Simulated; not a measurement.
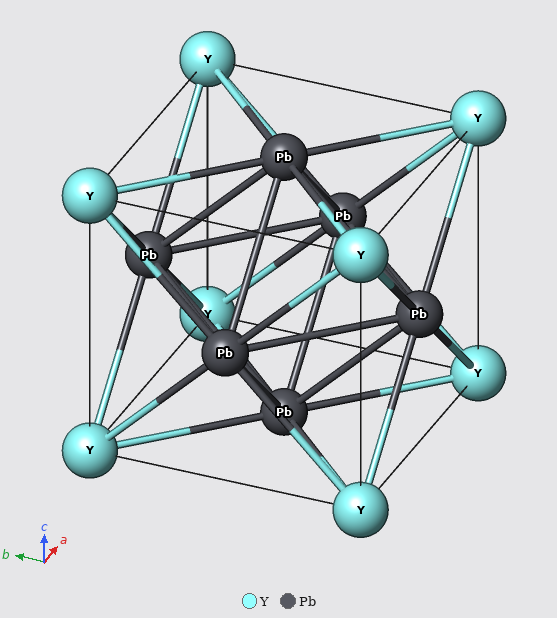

View from a general direction, drawn as a ball-and-stick model. One conventional unit cell is framed, with atoms on its boundary repeated.

Bonds shown: Pb–Pb up to 3.56 Å, Pb–Y up to 3.85 Å (cut-off distances).

### What ratio of elements does the structure have?

YPb3. The cell holds 1 Y, 3 Pb, counting shared atoms by their share.

### What are the crystal system and the lattice centring?

Primitive cubic.

### Identify the space group.

Pm-3m (No. 221), with Y on 1a and Pb on 3c.

### Give the prototype.

Cu₃Au (L1₂) type.

### In how many dimensions do the bonds extend?

The bonds build a three-dimensional framework.

The model was built from a structure type known for this compound. The cell was then strained or its atoms displaced on purpose. A calculation with the program used it as input.

Run time: the PBE single point behind this (4 atoms in its input) took 3.6 s on 2 threads of Arm Neoverse V2, with a peak memory of 0.43 GiB. The host was shared with other jobs. The program was a development build.
